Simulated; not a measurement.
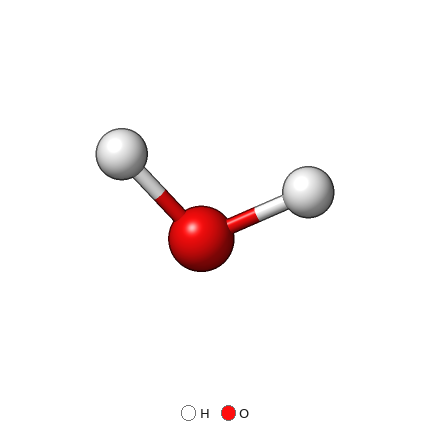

The picture shows a molecular structure as a ball-and-stick model.

The geometry was computed by an optimisation with PBE0-D4/def2-TZVP.

Describe the molecule.

It has 3 atoms: 2 hydrogen and 1 oxygen (H₂O). The point group is C2v. Coordination: 1 O bent.

The parts below concern this one geometry. Atoms keep their numbers from picture to picture.

## Shape

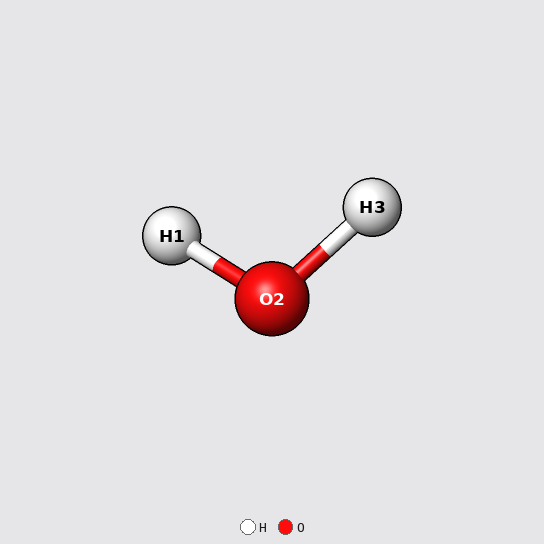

Numbered structure.

Give the bond lengths.

```tsv
bond	length (Å)
H1–O2	0.960
O2–H3	0.960
```

## Dipole moment

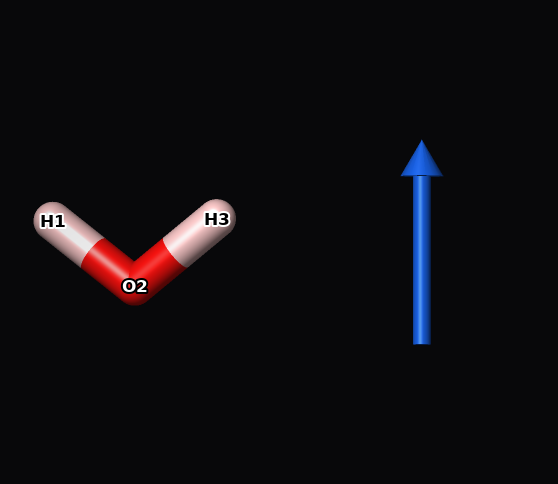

The arrow beside the molecule shows the direction of the dipole moment, from the negative to the positive end (its length means nothing). Level of theory: RKS PBE0-D4/def2-TZVP.

Question: Estimate the dipole moment.

Answer: 2.07 D; it points from the side of O2 to the side of H1, H3 (the outermost atoms at the two ends).

## Electronic properties

Properties computed with RKS PBE0-D4/def2-TZVPP.

Question: Estimate the HOMO energy (Kohn–Sham orbital).

Answer: −8.90 eV.

Question: Estimate the HOMO–LUMO gap.

Answer: 9.75 eV.

## Charges

The questions are on Mulliken charges. Properties computed with RKS PBE0-D4/def2-TZVP.

List the Mulliken charges.

```json
{"atom": "H1", "value (e)": "0.32"}
{"atom": "O2", "value (e)": "−0.65"}
{"atom": "H3", "value (e)": "0.32"}
```

Mulliken values depend strongly on the basis set and can even reverse the polarity of a bond.

Wall times with 3 atoms in the input: PBE0-D4/def2-TZVPP, 0.2 s; PBE0-D4/def2-TZVP relaxation, 0.55 s; PBE0-D4/def2-TZVP vibrational analysis, 1.5 s. They ran on 4 threads of AMD EPYC 7R13. Launch command: `dft run in.yaml --threads 4 --pin off --events-out ev --progress --plain --max-ram 66560MiB --backend cpu`. Each time covers all that its run computed. The hosts were shared, and the program was a development build.
